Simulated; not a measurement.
# HfO2 monolayer (2H), mode at Γ of 173.5i cm⁻¹, pattern of space group no. 5: energy from the parent against largest atomic shift, fitted and tested on a withheld row

System: HfO2 monolayer (2H), mode at Γ of 173.5i cm⁻¹, pattern of space group no. 5, 1 Hf and 2 O in the cell. Cell as run: a = 3.084, b = 3.084, c = 28.700 Å, angles 90.0, 90.0, 120.0°, 3 atoms. From the study “HfO2 monolayer (2H): following an unstable mode”.

Method: DFT PBEsol, scalar-relativistic, plane waves, PAW. Settings shared by all rows: cutoff 420 eV. Each path keeps the symmetry of its pattern, so a lower phase may lie along a pattern not tried. In a sheet or slab the interpolated bending branch near Γ is rough, since the rotational sum rule isn't imposed. Spin-orbit coupling is left out, which can matter for the heavy elements here. The starting cell was built on a prototype and not taken from a measurement.

Computed values, one withheld:

```
largest atomic shift (Å)  energy from the parent (meV/atom)
                       0                               0.00
                    0.04                              -0.90
                    0.08                              -3.18
                    0.14                                  ?
                    0.22                              -1.60
                    0.32                              37.52
```

Q: What energy from the parent should the row at largest atomic shift = 0.14 Å hold? Fit a suitable law to the other rows.

**Law.** Measured from the parent, where it is zero, the energy is expanded in even powers of the amplitude, as for a mode whose two signs are alike. In symbols, E = c2 u² + c4 u⁴ + c6 u⁶, with energy from the parent in meV/atom.

**Fit.** Least squares on 4 rows gives c2 = -579.654, c4 = 13134.7 and c6 = -38045.6.

```
largest atomic shift (Å)  computed     fit  computed − fit
                    0.04     -0.90  -0.894          -0.006
                    0.08     -3.18  -3.182           0.002
                    0.22     -1.60  -1.600           0.000
                    0.32     37.52  37.520           0.000
```

The quadratic term is negative, so the parent is unstable along this mode; the fit's minimum lies at u = 0.157 Å, 6.88 meV/atom down.

**Prediction.** At largest atomic shift = 0.14 Å the law predicts -6.602 meV/atom. The computed value is -6.40 meV/atom, 0.202 above the prediction. The row lies between fitted rows, so this is an interpolation.

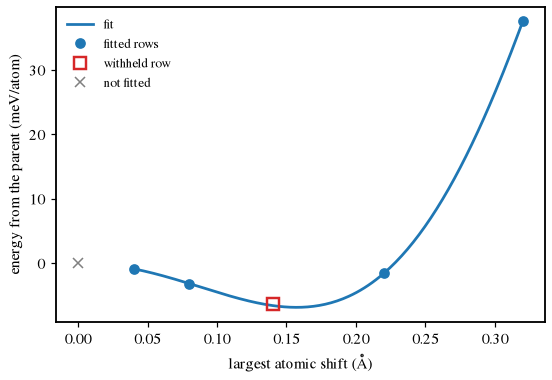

The rows, the fitted law and the withheld row.

Wall times in the study that this comes from, which may hold more runs than are used here (PBEsol, HfO2, 3 atoms, cutoff 420 eV), all on 8 threads of Arm Neoverse V1, shared host:

| run | k-mesh | q-mesh | runs | wall time |
| --- | --- | --- | --- | --- |
| SCF | 6×6×1 | – | 1 | 0.91 s |
| cell relaxation | 9×9×1 | – | 2 | 2.9 to 12 s each |
| cell relaxation | 12×12×1 | – | 3 | 4.8 to 99 s each |
| DFPT phonons and Raman tensors | 12×12×1 | – | 1 | 2.6 min |
| DFPT phonons | 12×12×1 | 6×6×1 | 1 | 6.9 min |
| SCF | 12×12×1 | – | 13 | 1.7 to 5.9 s each |
| DFPT phonons and Raman tensors | 9×9×1 | – | 1 | 1.8 min |

[Logs are printed without paths, hosts, clocks, repeated set-up lines and the standing remarks that a program may print on its own settings, such as how far it seeks lower states.]

[Hosts, paths, dates, database ids (printed as entryN), source tags and the programs' standing remarks are cut or masked in the printed files.]
